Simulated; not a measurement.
Run report: HfB, single-point calculation

The run: single-point calculation of HfB (slab, 8 atoms in the cell). Method and program: DFT PBE, scalar-relativistic, plane waves, PAW.

It belongs to a series of runs on one base structure; here: extra bands: 0.

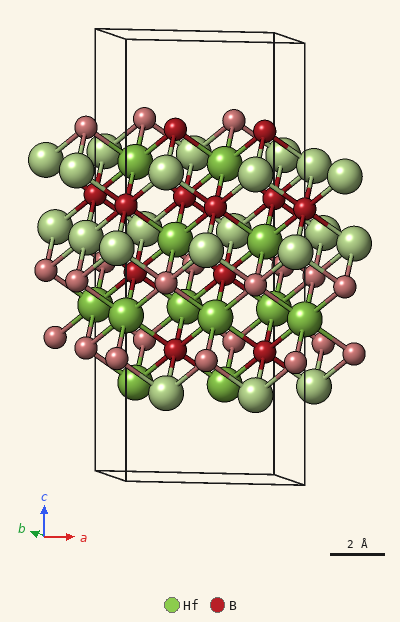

**Figure 1.** The structure as given in the input (ball-and-stick view of the 2 × 1 repeat of the cell, with the vacuum cut short, seen slightly off an axis; neighbours outside the cell are drawn fainter).

**Outcome**

```csv
quantity,value
outcome,refused by the program
hardware,"2 threads of Arm Neoverse V1, 24 GiB of memory available, shared host"
```

The program refused the input: “inconsistent input (scf.n_extra_bands, scf.occupations.method): n_bands = 58 leaves no empty band above the 58 bands per channel that the deck's 116 electrons occupy, and the occupations search for the Fermi level (a smearing at a finite width, or tetrahedra): a level found among occupied bands alone can fill a metal as an insulator …”

**Input**
```yaml
crystal:
  lattice:
    - [3.4180103421, 0.0, 0.0]
    - [-1.709005171, 2.9600837866, 0.0]
    - [0.0, 0.0, 24.7677781526]
  atoms:
    - { symbol: Hf, position: [0.3333333333, 0.6666666667, 0.3028127898] }
    - { symbol: B, position: [0.6666666667, 0.3333333333, 0.3591519927] }
    - { symbol: Hf, position: [0.0, 0.0, 0.4154911956] }
    - { symbol: B, position: [0.3333333333, 0.6666666667, 0.4718303985] }
    - { symbol: Hf, position: [0.6666666667, 0.3333333333, 0.5281696015] }
    - { symbol: B, position: [0.0, 0.0, 0.5845088044] }
    - { symbol: Hf, position: [0.3333333333, 0.6666666667, 0.6408480073] }
    - { symbol: B, position: [0.6666666667, 0.3333333333, 0.6971872102] }
basis:
  ecutwfc: 420
kpoints:
  mp_grid: { grid: [12, 12, 1] }
hamiltonian:
  xc: pbe
scf:
  occupations: { method: gaussian, width: 0.1 }
  n_extra_bands: 0
output:
  forces: true
  stress: true
  eigenvalues: true
efield:
  axis: 3
  dipole_correction: true
  ramp_width: 0.04
```

Command:
```bash
dft run input.yaml --threads 2 --pin off --max-ram 5632MiB --backend cpu --events-out ev --progress --plain --runs-dir out
```

**The program's output**
```
Error: inconsistent input (scf.n_extra_bands, scf.occupations.method): n_bands = 58 leaves no empty band above the 58 bands per channel that the deck's 116 electrons occupy, and the occupations search for the Fermi level (a smearing at a finite width, or tetrahedra): a level found among occupied bands alone can fill a metal as an insulator; raise scf.n_extra_bands until at least 59 bands are solved (omitted, it auto-derives to 70) (see scf.n_extra_bands in the input reference)
```

Cost: the PBE single point behind this (8 atoms in its input) lasted 0.06 s of wall time on 2 threads of Arm Neoverse V1. The machine was shared with other jobs. The program was a development build.
